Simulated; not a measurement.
**SnNH3Cl3: geometry relaxation**

- system: SnNH3Cl3, multiplicity 2
- method: UKS PBE0/def2-SVP

The input holds or restrains some coordinates. It belongs to a series of runs on one base structure; here: pulled along the bonds that form and break, towards end A. Figures and captions count atoms from 1; the log counts them from 0 in places.

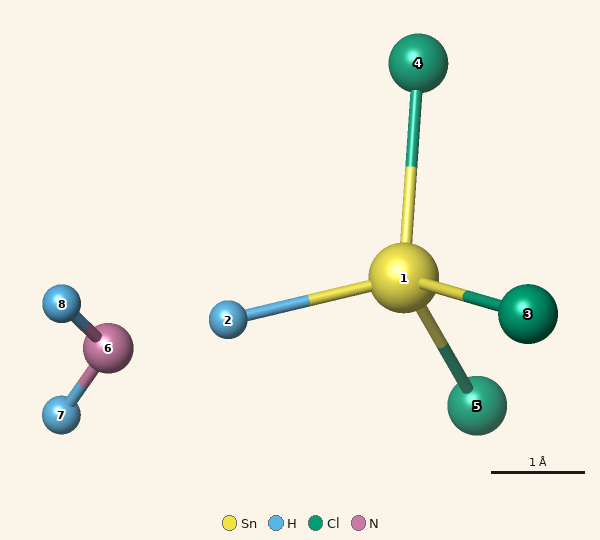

The starting structure (ball-and-stick view, seen at a tilt; atoms are numbered from 1 in the order of the input). Sticks mark near contacts.

**Input file**
```yaml
crystal:
  periodic: [false, false, false]
  atoms:
    - { symbol: Sn, position_ang: [0.0, 0.0, 0.0] }
    - { symbol: H, position_ang: [0.0, 0.0, 1.99] }
    - { symbol: Cl, position_ang: [2.2726, 0.0, -0.8025] }
    - { symbol: Cl, position_ang: [-1.1351, 1.9666, -0.8025] }
    - { symbol: Cl, position_ang: [-1.1351, -1.9666, -0.8025] }
    - { symbol: "N", position_ang: [0.0, 0.0, 3.35] }
    - { symbol: H, position_ang: [-0.496, -0.7725, 3.88] }
    - { symbol: H, position_ang: [0.496, 0.7725, 3.88] }
magnetization:
  spin_polarized: true
  initial_magnetization: 1
basis:
  gaussian: { orbitals: def2-SVP }
hamiltonian:
  xc: pbe0
relax:
  f_tol: 0.15
  max_steps: 25
  restrain:
    - { distance: [1, 5], at: 2.26, k: 30.0 }
    - { distance: [0, 1], at: 1.74, k: 30.0 }
output:
  orbitals: {}
```

Launch command:
```bash
dft run input.yaml --threads 4 --pin off --max-ram 5120MiB --backend cpu --events-out ev --progress --plain --runs-dir out
```

**The program's output**
```
The last accepted step is kept in [file] (removed where the run ends without a failure and the disk answers)
Engine: dft, x86_64-unknown-linux-gnu
Functional definition: PBE0
  parameter a = 0.25
  parameter kappa = 0.804
  parameter beta = 0.06672455060314922
  exchange = (1 - a)*pbe_x(kappa = kappa, mu = beta*pi^2/3) + a*exact_x
  correlation = pbe_c(beta = beta)
1201 factors; integrals over basis functions are off by at most 4.2e-4 eV
mean field evaluation 1: about -44905.9276 eV, gradient 3.7e1 eV
mean field evaluation 2: about -44856.2373 eV, gradient 8.1e1 eV
mean field evaluation 4: about -44911.7299 eV, gradient 8.6e0 eV
mean field evaluation 8: about -44912.2786 eV, gradient 2.8e-1 eV
mean field evaluation 16: about -44912.2801 eV, gradient 2.0e-3 eV
mean field evaluation 32: about -44912.2699 eV, gradient 3.8e0 eV
mean field -44912.35725126 eV, -1650.4986862945 hartree, gradient 1.4e-5 eV, S^2 0.762494; 4 other end points of the search recorded, 0 dependent functions left out
the calculation of the forces begins
reference -44912.35728135 eV, -1650.4986874006 hartree; 42, 41 occupied and 67, 68 virtual orbitals, 1201 factors
relax step   1: F+E_penalty+E_count = -44912.35725126 eV  Δ(F+E_penalty+E_count) = +0.000e0 eV  max|allowed force component| = 3.493e0 eV/Å  E_restraint = 13.08750000 eV  max|allowed force component, restraints' pulls added| = 3.101e1 eV/Å  Δτ_max = 0.0000 Å  (172 SCF iters, accepted)
  distance H 1 - N 5 = 1.3600 Å
  distance Sn 0 - H 1 = 1.9900 Å
these checks for a lower state are left out or cut short: starts, cluster_reference, orbital_swaps, neighbouring_geometries, increment
1201 factors; integrals over basis functions are off by at most 3.9e-4 eV
mean field evaluation 64: about -44912.1751 eV, gradient 2.2e-5 eV
mean field -44912.17513941 eV, -1650.4919938078 hartree, gradient 1.3e-6 eV, S^2 0.754975; 1 other end points of the search recorded, 0 dependent functions left out
the calculation of the forces begins
reference -44912.17516937 eV, -1650.4919949087 hartree; 42, 41 occupied and 67, 68 virtual orbitals, 1201 factors
relax step   2: F+E_penalty+E_count = -44912.17513941 eV  Δ(F+E_penalty+E_count) = +1.821e-1 eV  max|allowed force component| = 2.070e0 eV/Å  E_restraint = 4.90592764 eV  max|allowed force component, restraints' pulls added| = 1.847e1 eV/Å  Δτ_max = 0.1996 Å  (112 SCF iters, accepted)
  distance H 1 - N 5 = 1.6896 Å
  distance Sn 0 - H 1 = 1.7810 Å
these checks for a lower state are left out or cut short: starts, cluster_reference, orbital_swaps, neighbouring_geometries, increment
1201 factors; integrals over basis functions are off by at most 4.9e-4 eV
mean field -44911.90569207 eV, -1650.4820918006 hartree, gradient 1.0e-5 eV, S^2 0.754214; 0 other end points of the search recorded, 0 dependent functions left out
the calculation of the forces begins
reference -44911.90572203 eV, -1650.4820929016 hartree; 42, 41 occupied and 67, 68 virtual orbitals, 1201 factors
relax step   3: F+E_penalty+E_count = -44911.90569207 eV  Δ(F+E_penalty+E_count) = +2.694e-1 eV  max|allowed force component| = 3.467e0 eV/Å  E_restraint = 0.99096883 eV  max|allowed force component, restraints' pulls added| = 4.364e0 eV/Å  Δτ_max = 0.1947 Å  (41 SCF iters, accepted)
  distance H 1 - N 5 = 2.0245 Å
  distance Sn 0 - H 1 = 1.6370 Å
these checks for a lower state are left out or cut short: starts, cluster_reference, orbital_swaps, neighbouring_geometries, increment
1201 factors; integrals over basis functions are off by at most 4.4e-4 eV
mean field -44912.21492828 eV, -1650.4934560217 hartree, gradient 2.5e-5 eV, S^2 0.753638; 0 other end points of the search recorded, 0 dependent functions left out
the calculation of the forces begins
reference -44912.21495912 eV, -1650.4934571551 hartree; 42, 41 occupied and 67, 68 virtual orbitals, 1201 factors
relax step   4: F+E_penalty+E_count = -44912.21492828 eV  Δ(F+E_penalty+E_count) = -3.092e-1 eV  max|allowed force component| = 2.428e0 eV/Å  E_restraint = 0.03770621 eV  max|allowed force component, restraints' pulls added| = 1.289e0 eV/Å  Δτ_max = 0.1987 Å  (43 SCF iters, accepted)
  distance H 1 - N 5 = 2.2220 Å
  distance Sn 0 - H 1 = 1.7073 Å
these checks for a lower state are left out or cut short: starts, cluster_reference, orbital_swaps, neighbouring_geometries, increment
1201 factors; integrals over basis functions are off by at most 4.2e-4 eV
mean field -44912.51690085 eV, -1650.5045533089 hartree, gradient 1.8e-5 eV, S^2 0.753530; 0 other end points of the search recorded, 0 dependent functions left out
the calculation of the forces begins
reference -44912.51693272 eV, -1650.5045544803 hartree; 42, 41 occupied and 67, 68 virtual orbitals, 1201 factors
relax step   5: F+E_penalty+E_count = -44912.51690085 eV  Δ(F+E_penalty+E_count) = -3.020e-1 eV  max|allowed force component| = 1.249e0 eV/Å  E_restraint = 0.02668446 eV  max|allowed force component, restraints' pulls added| = 1.249e0 eV/Å  Δτ_max = 0.1945 Å  (41 SCF iters, accepted)
  distance H 1 - N 5 = 2.3020 Å
  distance Sn 0 - H 1 = 1.7437 Å
these checks for a lower state are left out or cut short: starts, cluster_reference, orbital_swaps, neighbouring_geometries, increment
1201 factors; integrals over basis functions are off by at most 4.3e-4 eV
mean field evaluation 96: about -44912.5935 eV, gradient 7.1e-2 eV
mean field -44912.63643475 eV, -1650.5089460987 hartree, gradient 1.0e-5 eV, S^2 0.753368; 0 other end points of the search recorded, 0 dependent functions left out
the calculation of the forces begins
reference -44912.63646680 eV, -1650.5089472765 hartree; 42, 41 occupied and 67, 68 virtual orbitals, 1201 factors
relax step   6: F+E_penalty+E_count = -44912.63643475 eV  Δ(F+E_penalty+E_count) = -1.195e-1 eV  max|allowed force component| = 7.165e-1 eV/Å  E_restraint = 0.00440503 eV  max|allowed force component, restraints' pulls added| = 5.653e-1 eV/Å  Δτ_max = 0.1901 Å  (42 SCF iters, accepted)
  distance H 1 - N 5 = 2.2506 Å
  distance Sn 0 - H 1 = 1.7257 Å
these checks for a lower state are left out or cut short: starts, cluster_reference, orbital_swaps, neighbouring_geometries, increment
1201 factors; integrals over basis functions are off by at most 4.3e-4 eV
mean field -44912.65557464 eV, -1650.5096494766 hartree, gradient 1.5e-5 eV, S^2 0.753647; 0 other end points of the search recorded, 0 dependent functions left out
the calculation of the forces begins
reference -44912.65560730 eV, -1650.5096506768 hartree; 42, 41 occupied and 67, 68 virtual orbitals, 1201 factors
relax step   7: F+E_penalty+E_count = -44912.65557464 eV  Δ(F+E_penalty+E_count) = -1.914e-2 eV  max|allowed force component| = 2.938e-1 eV/Å  E_restraint = 0.00191975 eV  max|allowed force component, restraints' pulls added| = 2.187e-1 eV/Å  Δτ_max = 0.1032 Å  (37 SCF iters, accepted)
  distance H 1 - N 5 = 2.2571 Å
  distance Sn 0 - H 1 = 1.7291 Å
these checks for a lower state are left out or cut short: starts, cluster_reference, orbital_swaps, neighbouring_geometries, increment
1201 factors; integrals over basis functions are off by at most 4.3e-4 eV
mean field -44912.65788236 eV, -1650.5097342837 hartree, gradient 1.6e-5 eV, S^2 0.753684; 0 other end points of the search recorded, 0 dependent functions left out
the calculation of the forces begins
reference -44912.65791502 eV, -1650.5097354840 hartree; 42, 41 occupied and 67, 68 virtual orbitals, 1201 factors
relax step   8: F+E_penalty+E_count = -44912.65788236 eV  Δ(F+E_penalty+E_count) = -2.308e-3 eV  max|allowed force component| = 3.263e-1 eV/Å  E_restraint = 0.00172587 eV  max|allowed force component, restraints' pulls added| = 1.123e-2 eV/Å  Δτ_max = 0.0453 Å  (37 SCF iters, accepted)
  distance H 1 - N 5 = 2.2587 Å
  distance Sn 0 - H 1 = 1.7294 Å
1201 factors; integrals over basis functions are off by at most 4.3e-4 eV
mean field evaluation 128: about -44912.6578 eV, gradient 1.1e-1 eV
```

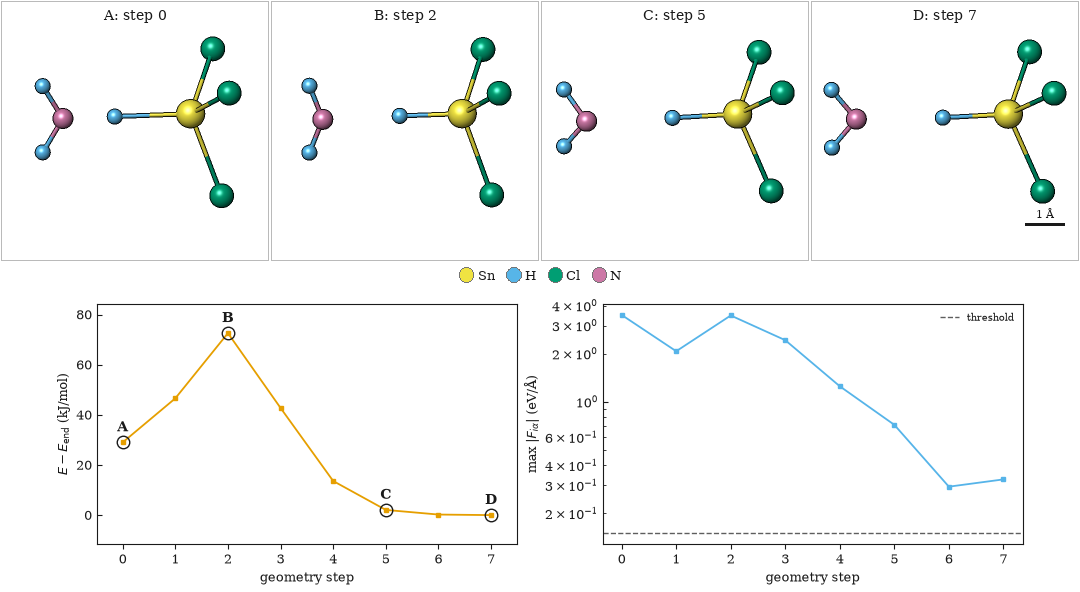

Frames of the restrained relaxation (ball-and-stick view, seen at a tilt) above the curves, on which the letters mark them (the first geometry is step 0 here and step 1 in the log).

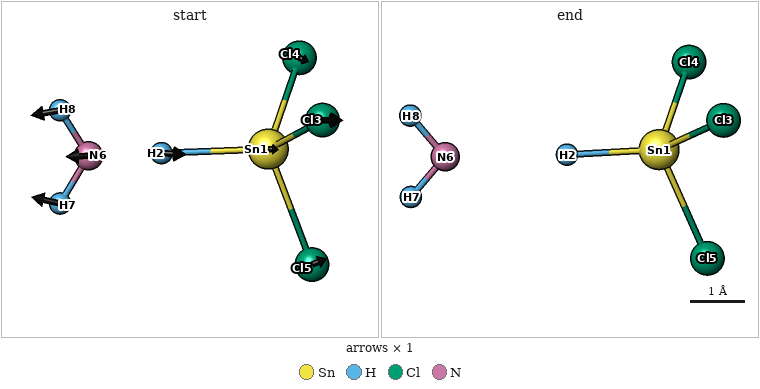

Before (left) and after (right) the restrained relaxation, at one scale (ball-and-stick view, seen at a tilt). The black arrows give the displacements, at true length. H8 moves most after the best rigid fit: 0.56 Å. Largest moves by element: H 0.56 Å, N 0.44 Å, Cl 0.42 Å, Sn 0.20 Å. Among the contacts that change: Sn1–H2 1.990 → 1.729 Å, Sn1–Cl3 2.410 → 2.338 Å, N6–H7 1.060 → 1.032 Å. Among the angles that change: H7–N6–H8 120.0° → 103.1°, H2–Sn1–Cl3 109.4° → 113.0°, Cl3–Sn1–Cl4 109.5° → 106.3°. Over 7 geometry steps the energy falls by 29.0 kJ/mol. Largest force component: 3.5 eV/Å at the start, 0.33 eV/Å at the end. (Atoms are counted from 1 in the order of the input.)

```
mean field -44912.65788236 eV, -1650.5097342837 hartree, gradient 1.6e-5 eV, S^2 0.753684; 1 other end points of the search recorded, 0 dependent functions left out
the calculation of the forces begins
reference -44912.65791502 eV, -1650.5097354840 hartree; 42, 41 occupied and 67, 68 virtual orbitals, 1201 factors
Total energy: -44912.65791502 eV, -1650.5097354840 hartree
Atom 0 at     0.045726    -0.027300    -0.195657 Å, force     0.015970    -0.009245     0.326307 eV/Å
Atom 1 at     0.125802    -0.076030     1.531152 Å, force    -0.019138     0.013518    -0.269102 eV/Å
Atom 2 at     2.153105     0.008185    -1.207265 Å, force     0.002578    -0.000161     0.001366 eV/Å
Atom 3 at    -1.083836     1.868745    -0.968942 Å, force    -0.002215     0.004383    -0.005488 eV/Å
Atom 4 at    -1.079325    -1.871104    -1.091106 Å, force    -0.002348    -0.004562    -0.002989 eV/Å
Atom 5 at     0.005800    -0.002555     3.785474 Å, force    -0.001536     0.002107    -0.037392 eV/Å
Atom 6 at    -0.533169    -0.620707     4.412286 Å, force     0.005589     0.000300    -0.005092 eV/Å
Atom 7 at     0.368297     0.720767     4.426558 Å, force     0.001099    -0.006340    -0.007610 eV/Å
Dipole moment:    -0.020783     0.012978     1.211005 e Å
```

**Trajectory as extended XYZ (Å, eV, eV/Å), 8 frames, from step=1 to step=8**
```
8
Properties=species:S:1:pos:R:3:forces:R:3 step=1 energy=-44912.35725
Sn    0.0000    0.0000    0.0000   -0.1826   0.1428  -0.4558
H     0.0000    0.0000    1.9900    0.0071  -0.0041   3.4935
Cl    2.2726    0.0000   -0.8025   -0.5870  -0.0078   0.0854
Cl   -1.1351    1.9666   -0.8025    0.2883  -0.4859   0.0127
Cl   -1.1351   -1.9666   -0.8025    0.2921   0.4766   0.0522
N     0.0000    0.0000    3.3500    1.1409  -0.7355  -1.3285
H    -0.4960   -0.7725    3.8800    0.3820   1.6487  -0.9303
H     0.4960    0.7725    3.8800   -1.3409  -1.0350  -0.9292
8
Properties=species:S:1:pos:R:3:forces:R:3 step=2 energy=-44912.17514
Sn   -0.0036    0.0027    0.0094    0.0330  -0.0138  -0.1324
H     0.0008   -0.0005    1.7904    0.0232  -0.0139  -0.1249
Cl    2.2599   -0.0001   -0.8007   -0.6321   0.0037   0.0096
Cl   -1.1294    1.9570   -0.8027    0.2773  -0.4813  -0.0282
Cl   -1.1290   -1.9566   -0.8016    0.2911   0.5124  -0.0067
N     0.0265   -0.0171    3.4797    0.3301  -0.2112  -2.0705
H    -0.5082   -0.7665    3.9090    0.0066   0.3637   1.1762
H     0.4854    0.7810    3.9090   -0.3292  -0.1596   1.1769
8
Properties=species:S:1:pos:R:3:forces:R:3 step=3 energy=-44911.90569
Sn   -0.0004    0.0006   -0.0410    0.0010   0.0072  -1.2745
H    -0.0081    0.0053    1.5960    0.0282  -0.0178   1.3658
Cl    2.2500   -0.0001   -0.8037   -0.4872   0.0009  -0.0679
Cl   -1.1246    1.9487   -0.8058    0.2351  -0.4039  -0.0858
Cl   -1.1242   -1.9482   -0.8046    0.2360   0.4072  -0.0747
N     0.0308   -0.0198    3.6200    0.3830  -0.2465  -3.4671
H    -0.5116   -0.7736    3.9658   -0.4946  -0.3355   1.8013
H     0.4905    0.7871    3.9659    0.0986   0.5884   1.8027
8
Properties=species:S:1:pos:R:3:forces:R:3 step=4 energy=-44912.21493
Sn   -0.0080    0.0062   -0.1471    0.0703  -0.0524   0.4733
H     0.0142   -0.0088    1.5600    0.0231  -0.0131   0.1667
Cl    2.1946    0.0022   -0.9187    0.0095   0.0102  -0.1928
Cl   -1.1043    1.9116   -0.9259   -0.0318   0.0401  -0.1823
Cl   -1.1027   -1.9044   -0.9203   -0.0271  -0.0115  -0.1843
N     0.1326   -0.0854    3.7775    1.0591  -0.6791  -2.4277
H    -0.5599   -0.7361    4.1331   -0.3111   0.7275   1.1735
H     0.4359    0.8148    4.1338   -0.7919  -0.0216   1.1735
8
Properties=species:S:1:pos:R:3:forces:R:3 step=5 energy=-44912.51690
Sn   -0.0032    0.0031   -0.1536    0.0666  -0.0433   0.4849
H     0.0199   -0.0110    1.5899    0.0310  -0.0197  -0.4095
Cl    2.1587    0.0076   -1.0360   -0.0317   0.0038   0.0010
Cl   -1.0894    1.8777   -1.0249   -0.0072   0.0042   0.0171
Cl   -1.0929   -1.8686   -1.0277    0.0011   0.0177   0.0103
N     0.2756   -0.1777    3.8715   -0.4339   0.2778   0.0177
H    -0.6034   -0.6479    4.2362    0.9120   1.0086  -0.0600
H     0.3372    0.8169    4.2372   -0.5379  -1.2492  -0.0614
8
Properties=species:S:1:pos:R:3:forces:R:3 step=6 energy=-44912.63644
Sn    0.0445   -0.0246   -0.1777    0.0052  -0.0031   0.3608
H     0.1440   -0.0840    1.5441   -0.0205   0.0114  -0.2040
Cl    2.1583    0.0207   -1.1627    0.0465  -0.0123  -0.0565
Cl   -1.0948    1.8594   -0.9551   -0.0129   0.0598  -0.0061
Cl   -1.1084   -1.8525   -1.0577   -0.0032  -0.0670  -0.0353
N     0.1273   -0.0871    3.7947    0.2807  -0.0832  -0.7165
H    -0.5659   -0.5768    4.3517   -0.5054  -0.4710   0.3560
H     0.2974    0.7449    4.3551    0.2097   0.5653   0.3015
8
Properties=species:S:1:pos:R:3:forces:R:3 step=7 energy=-44912.65557
Sn    0.0524   -0.0320   -0.1907    0.0630  -0.0288   0.2938
H     0.1629   -0.0970    1.5336   -0.0294   0.0135  -0.2637
Cl    2.1441    0.0105   -1.2377   -0.0193   0.0045   0.0166
Cl   -1.0842    1.8743   -0.9278   -0.0081  -0.0027  -0.0017
Cl   -1.0782   -1.8721   -1.0882   -0.0076   0.0130   0.0069
N     0.0413   -0.0308    3.7865   -0.0900   0.0093   0.1319
H    -0.5683   -0.5933    4.4061    0.0639   0.0129  -0.1090
H     0.3324    0.7403    4.4108    0.0276  -0.0216  -0.0747
8
Properties=species:S:1:pos:R:3:forces:R:3 step=8 energy=-44912.65788
Sn    0.0457   -0.0273   -0.1957    0.0160  -0.0092   0.3263
H     0.1258   -0.0760    1.5312   -0.0191   0.0135  -0.2691
Cl    2.1531    0.0082   -1.2073    0.0026  -0.0002   0.0014
Cl   -1.0838    1.8687   -0.9689   -0.0022   0.0044  -0.0055
Cl   -1.0793   -1.8711   -1.0911   -0.0023  -0.0046  -0.0030
N     0.0058   -0.0026    3.7855   -0.0015   0.0021  -0.0374
H    -0.5332   -0.6207    4.4123    0.0056   0.0003  -0.0051
H     0.3683    0.7208    4.4266    0.0011  -0.0063  -0.0076
```

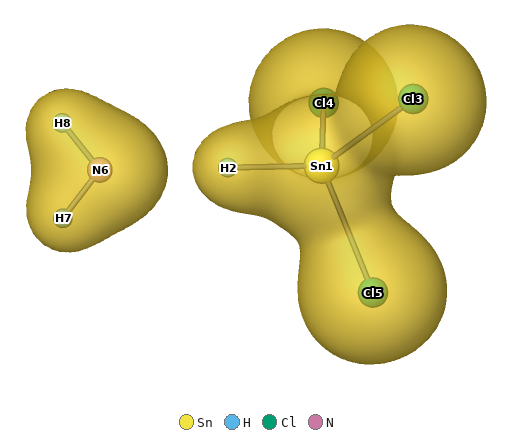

Isosurface of the total electron density at 0.2 e/Å³ (yellow), seen at a tilt. At this value the surface falls into two separate pieces. It is pinched off along the N···H (2.26 Å) contacts. On the grid the lowest density along these lines, outside the cores, is 0.13 e/Å³ (N···H, 2.26 Å), 0.54 e/Å³ (Sn–Cl, 2.34 Å), 2.2 e/Å³ (N–H, 1.03 Å) and 0.74 e/Å³ (Sn–H, 1.73 Å).

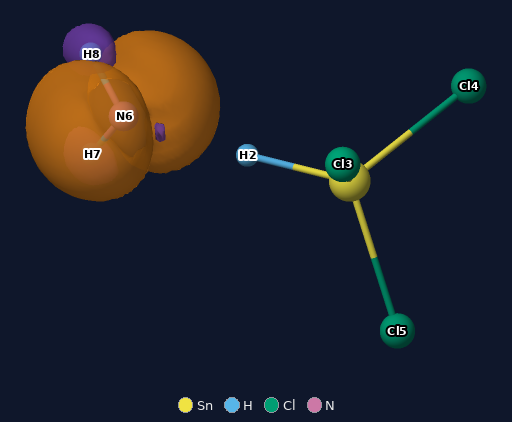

Isosurfaces of the spin density (α minus β) at +0.015 (orange) and −0.015 e/Å³ (purple), seen at a tilt. The unpaired spin (1 electron) lies mostly on N6 (about 0.9), in electrons by Hirshfeld's partition.

**Results in brief**

| quantity | value |
| --- | --- |
| outcome | converged under the restraints of the input |
| total energy | −44912.6579 eV |
| mean-field energy | −44912.6579 eV |
| ⟨S²⟩ | 0.754 |
| largest force (length of the vector) at the end, held atoms and coordinates included | 0.327 eV/Å |
| hardware | 4 threads of Intel Xeon @ 2.50GHz (Skylake/Cascade Lake), 12 GiB of memory available, shared host |
| wall time | 66 s (CPU time 4 min) |
| peak memory | 0.48 GiB |
